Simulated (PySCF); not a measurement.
**Excited-state calculation, with input and output: C2H6F3PSi**

The run: excited-state calculation of C2H6F3PSi. Method and program: TDDFT PBE0/def2-SVPD, vertical, gas phase, core orbitals frozen in the response (PySCF 2.14.0).

The geometry comes from this level: GFN2-xTB.

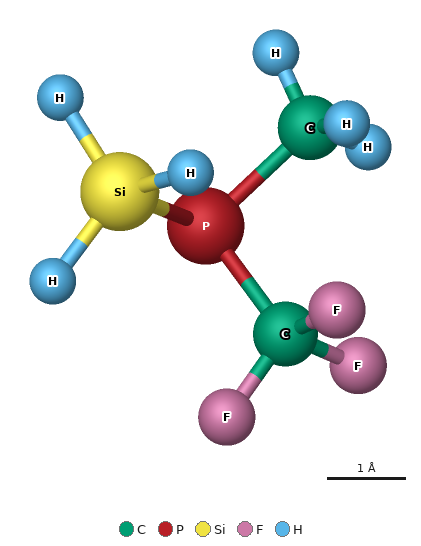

*The input geometry (ball-and-stick view, seen at a tilt).*

Bond lengths as drawn: C–F 1.34 to 1.35 Å, C–H 1.09 Å, C–P 1.85 to 1.87 Å, H–Si 1.46 to 1.47 Å and P–Si 2.26 Å.

### Input file
```
{"job": {"kind": "uv", "xc": "PBE0", "basis": "def2-SVPD", "nstates": 6, "ntriplets": 2}, "charge": 0, "multiplicity": 1}
C     -1.470689    -0.877255     0.185295
P     -0.341344    -0.023891    -1.000078
Si     1.674900    -0.777916    -0.323299
C     -0.253322     1.582505    -0.048391
F      0.678578     2.402684    -0.554678
F     -1.421134     2.239895    -0.095409
F      0.038366     1.446914     1.262071
H     -1.106837    -0.815490     1.210013
H     -2.460012    -0.424112     0.117762
H     -1.542624    -1.920246    -0.116676
H      2.665067     0.094499    -0.948128
H      1.802812    -0.782831     1.136557
H      1.731850    -2.144271    -0.842766
```

The first line tells a small driver script what to run in PySCF; the rest is the geometry in Å.

Hardware: 1 CPU thread, shared host.

Run as:
```bash
OMP_NUM_THREADS=1 python <driver script> task.json out
```

### Output
```
coarse grid: 12400 points
cycle   1  E = -1008.8717578362  dE =  7.212e-01  |g| = 8.066e-01  |ddm| = 4.172e+00
cycle   2  E = -1008.7365326732  dE =  1.352e-01  |g| = 1.222e+00  |ddm| = 1.567e+00
cycle   3  E = -1008.9908624630  dE = -2.543e-01  |g| = 4.885e-02  |ddm| = 9.620e-01
cycle   4  E = -1008.9913655788  dE = -5.031e-04  |g| = 2.465e-02  |ddm| = 1.289e-01
cycle   5  E = -1008.9915324160  dE = -1.668e-04  |g| = 5.971e-03  |ddm| = 4.499e-02
cycle   6  E = -1008.9915414416  dE = -9.026e-06  |g| = 1.213e-03  |ddm| = 9.422e-03
final grid: 113312 points
cycle   7  E = -1009.1147334156  dE = -3.228e-05  |g| = 8.154e-03  |ddm| = 6.568e-02
cycle   8  E = -1009.1147239087  dE =  9.507e-06  |g| = 1.067e-02  |ddm| = 1.866e-02
cycle   9  E = -1009.1147481732  dE = -2.426e-05  |g| = 6.255e-04  |ddm| = 1.015e-02
cycle  10  E = -1009.1147482588  dE = -8.567e-08  |g| = 2.167e-04  |ddm| = 1.262e-03
cycle  11  E = -1009.1147482678  dE = -8.926e-09  |g| = 7.069e-05  |ddm| = 3.072e-04
cycle  12  E = -1009.1147482688  dE = -1.075e-09  |g| = 1.445e-05  |ddm| = 1.002e-04
cycle  13  E = -1009.1147482689  dE = -4.457e-11  |g| = 4.810e-06  |ddm| = 3.148e-05
```

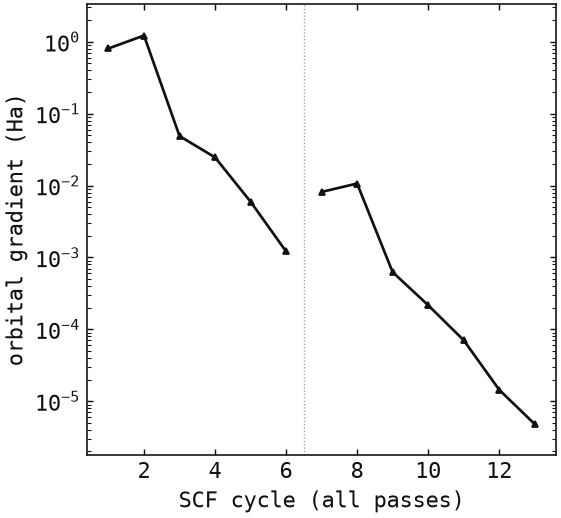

*Convergence of the self-consistent field: orbital gradient against the SCF cycle. The dotted line marks the change from a coarse to the final integration grid.*

The first 6 cycles use a coarse grid, the final grid takes over at cycle 7, and the field converges after 13 cycles in all.

```
converged SCF energy = -1009.1147482689

Static polarisability (au): isotropic 81.363, principal 71.466 80.208 92.414

Singlet excitations
state   eV       nm        f      main configurations
  1   5.9557    208.2   0.01454   H->L 0.84, H->L+1 0.11
  2   6.4292    192.8   0.17419   H->L+1 0.82, H->L 0.09
  3   6.9255    179.0   0.02311   H->L+2 0.85
  4   7.0837    175.0   0.00597   H->L+3 0.86
  5   7.2280    171.5   0.02330   H->L+4 0.84
  6   7.7332    160.3   0.01309   H->L+5 0.93

Triplet excitations (Tamm-Dancoff, eV): 5.0205 5.3420
```

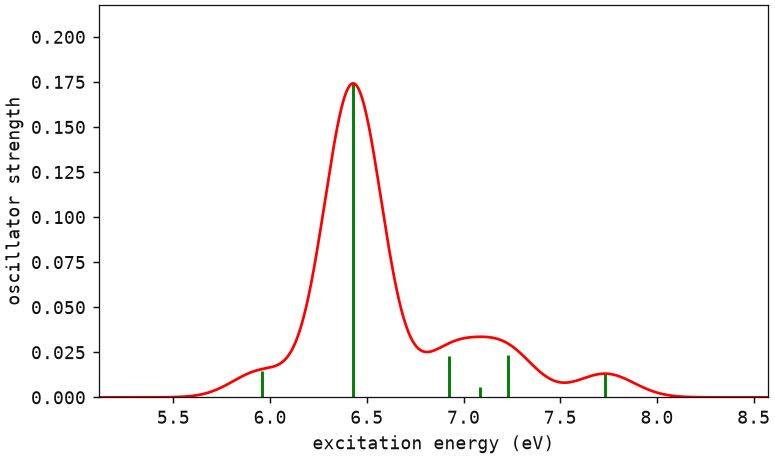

*Computed excitations as sticks (degenerate states added up, dark ones marked on the axis), with a Gaussian envelope of 0.35 eV full width at half maximum, scaled to the tallest.*

Of the 6 states the lowest lies at 5.96 eV (f = 0.015); the strongest line is at 6.43 eV, or 193 nm (f = 0.174).

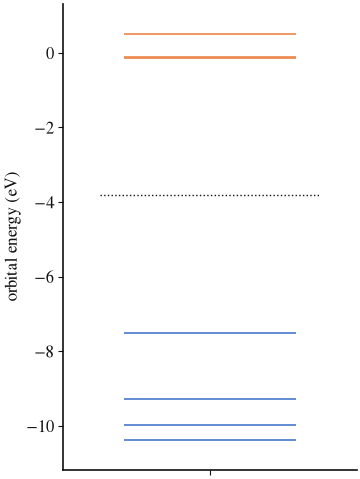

*Orbital energies near the frontier; the dotted line parts filled from empty levels, and levels within 0.02 eV of each other stand side by side.*

Highest filled −7.50 eV, lowest empty −0.15 eV, 7.35 eV apart.

### Key numbers

```json
{"quantity": "outcome", "value": "converged"}
{"quantity": "total energy", "value": "−1009.114748 hartree"}
{"quantity": "HOMO", "value": "−7.50 eV"}
{"quantity": "LUMO", "value": "−0.15 eV"}
{"quantity": "dipole moment", "value": "2.51 D"}
{"quantity": "mean polarisability", "value": "81.36 a.u."}
{"quantity": "lowest singlet excitation", "value": "5.96 eV"}
{"quantity": "wall time", "value": "33 s"}
{"quantity": "peak memory", "value": "0.86 GiB"}
```

Hardware: one thread of Intel Xeon Platinum 8488C. The machine was shared with other jobs.
